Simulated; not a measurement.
```xyz
11

Ge   -0.1636   -0.2714    0.1197
Cl   -0.2347   -0.4724    2.2918
Cl    1.8795   -0.6198   -0.5389
O    -0.7511    1.3079   -0.4620
H    -1.6203    1.1790   -0.8981
O    -1.2897   -1.4469   -0.6185
H    -1.2064   -2.3390   -0.2254
N     1.5165    2.5775    1.2436
H     2.1724    1.9643    0.7415
H     0.7073    2.6940    0.6185
H     1.1758    2.0289    2.0443
```

Theory: RKS BLYP-D4/def2-SVP.

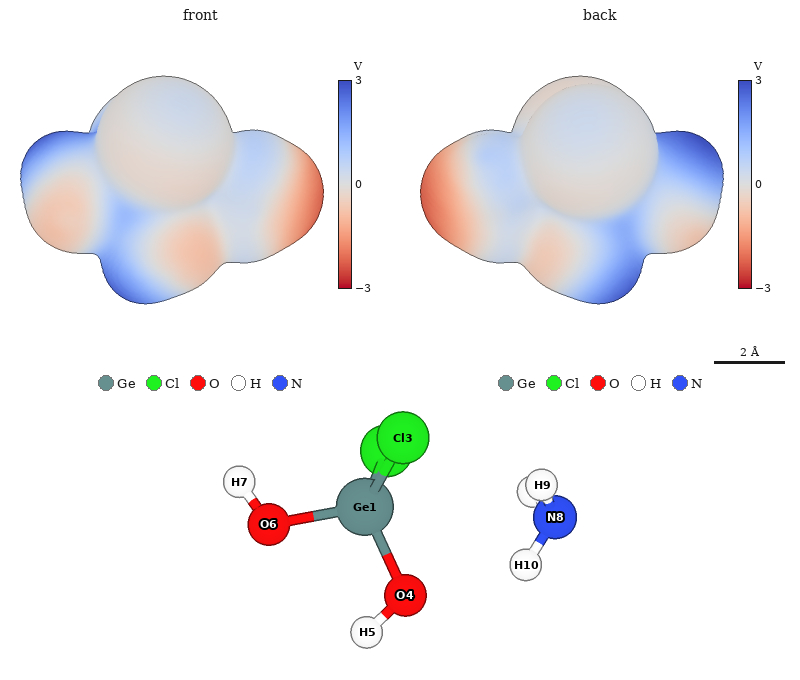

Cl2GeH2O2···NH3. The electrostatic potential painted on the density surface at 0.002 e/bohr³, seen from the front and from behind; the colour scale runs from red (negative) to blue (positive). The bare structure is drawn below in the same view.

Which sites attract a positive test charge, and which a negative one?

A positive charge is drawn to the negative regions and a negative charge to the positive ones. The most negative region (about −2.2 V) lies over N8, the most positive (about +2.8 V) over H7. N8 is a likely acceptor of a hydrogen bond.

Time and hardware: the BLYP-D4/def2-SVP relaxation behind this (11 atoms in its input) took 15 s (wall time) on 4 threads of Arm Neoverse V2, with a peak memory of 0.22 GiB. The host was shared with other jobs. The program was a development build.
